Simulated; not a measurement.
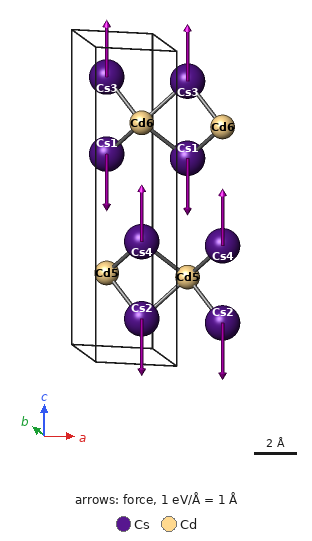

Starting geometry of crystalline Cs₂Cd (built on the 2H molybdenite_194 type) (coarse preliminary run) with the computed forces as purple arrows. Style: ball-and-stick. Shown: the cell of the calculation, repeated 2 × 1 × 1 with one cell outlined, slightly off an axis.

Case: 2H molybdenite type (P6_3/mmc, No. 194).

Method: DFT PBE, scalar-relativistic, plane waves, PAW. (plane-wave cutoff 420 eV; k-point mesh 6 × 6 × 1; occupations gaussian; smearing width 0.1 eV; no spin polarisation; cell and atoms relaxed; force threshold 0.04 eV/Å; at most 70 steps)

Q: What follows when this structure is relaxed?

A: It isn't relaxed: the largest force vector, on Cs atoms, is 2.84 eV/Å. The atoms end up moving mostly along the starting forces (cosine between the two patterns 1.00). The largest moves relative to the cell, 0.22 Å, are those of Cs1, Cs2, Cs3 and Cs4. Cs1 goes along −c. Cd stays in place. The drawn cell changes as follows: a = b 4.000 → 5.172 Å (+29.3 %), c 15.560 → 19.826 Å (+27.4 %); the volume changes by +113.0 %. Some distances before and after: Cs1–Cd6 2.995 → 3.991 Å. Among the angles between lasting bonds that change: Cs1–Cd6–Cs3 79.1° → 83.1°, Cd6–Cs3–Cd6 83.8° → 80.8°, Cs1–Cd6–Cs1 83.8° → 80.8°. The space group stays P6_3/mmc (No. 194). The energy falls by 6.481 eV per cell of the calculation in 8 accepted moves (10 points after the start). The largest force component goes from 2.8 to 0.0033 eV/Å. The pressure goes from 15.27 to 0.05 GPa. The SCF was repeated twice at an unchanged geometry on a basis and grid sized afresh for the cell, which shifted the energy by 0.287 eV per cell of the calculation at most.

Cost: the PBE cell relaxation behind this (6 atoms in its input) took 63 s of wall time on one thread of Intel Xeon Platinum 8488C (Sapphire Rapids), with a peak memory of 0.66 GiB. Launch command: `dft run input.yaml --threads 1 --pin off --max-ram 2560MiB --backend cpu --events-out ev --progress --plain --runs-dir out`. The host was shared, and the program was a development build.
